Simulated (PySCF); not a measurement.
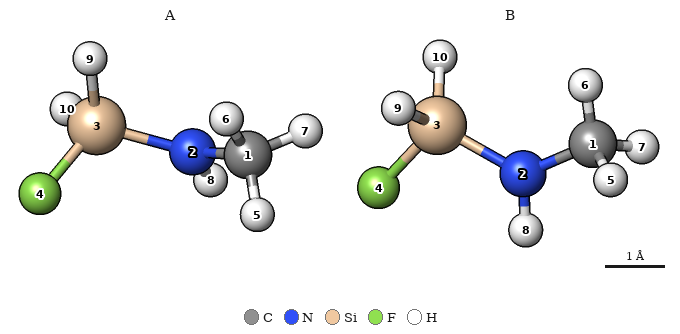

Two geometries of CH$_{6}$FNSi, drawn at one scale. One is the start of a relaxation, the other its converged end. A ball-and-stick model, seen at a tilt.

Method: PySCF, PBE0-D3(BJ)/def2-SVP geometry optimisation, gas phase. 

Question: Which one is relaxed?

Answer: Structure A is the relaxed one. The start comes from GFN2-xTB. Its atoms were then displaced at random by about 0.01 Å. Over 22 geometry steps the energy falls by 0.306 eV. The atom that moves furthest after the best rigid fit is H8 (1.29 Å). Largest moves by element: H 1.29 Å, F 1.27 Å, N 0.53 Å, C 0.26 Å, Si 0.09 Å. Among the contacts that change: C1–H6 1.058 → 1.101 Å, Si3–H10 1.459 → 1.486 Å, C1–N2 1.426 → 1.445 Å, N2–Si3 1.688 → 1.707 Å. Bond angles that change, for instance: N2–Si3–F4 104.3° → 114.2°, N2–Si3–H10 114.3° → 108.0°, N2–Si3–H9 114.5° → 108.6°. Among other motions, groups turn about N2–Si3 by about 95°.

Cost: the PBE0-D3(BJ)/def2-SVP geometry optimisation behind this (10 atoms in its input) needed 56 s on one thread of Arm Neoverse V2, with a peak memory of 0.38 GiB. The host was shared, so the time is rough.
